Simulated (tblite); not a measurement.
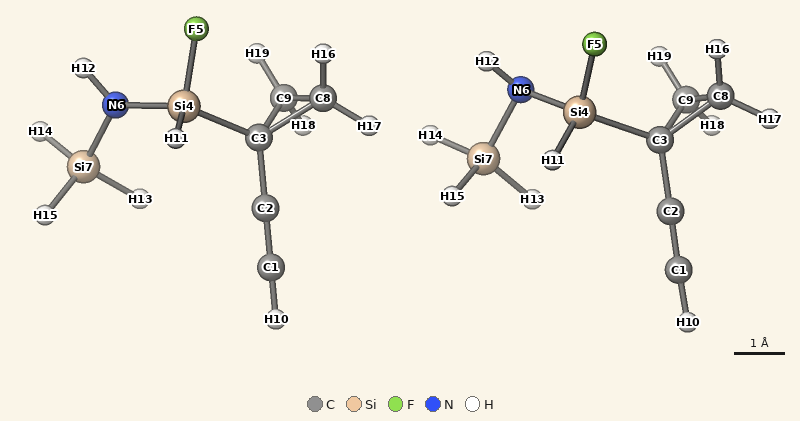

Two geometries of C₅H₁₀FNSi₂, drawn at one scale. One is the start of a relaxation, the other its converged end. Style: ball-and-stick. Shown face on.

All numbers below come from GFN2-xTB geometry optimisation, gas phase (tblite). 

Q: Which one is relaxed?

A: The left one is the relaxed one. Over 98 geometry steps the energy falls by 0.455 eV. H11 moves most after the best rigid fit: 0.82 Å. By element the largest moves are H 0.82 Å, N 0.44 Å, F 0.41 Å, Si 0.25 Å, C 0.17 Å. Near-neighbour distances that change, for instance: Si4–Si7 2.763 → 3.134 Å, N6–Si7 1.693 → 1.739 Å, Si4–N6 1.692 → 1.719 Å, C2–C3 1.450 → 1.428 Å. Among the angles between lasting bonds that change: Si4–N6–Si7 109.4° → 130.0°, N6–Si4–H11 110.9° → 116.6°, Si4–N6–H12 107.6° → 113.3°. Among other motions, torsion angles change about C3–Si4 by about 20°. The run took 1.5 s on 1 thread of Arm Neoverse N1, on a shared host.
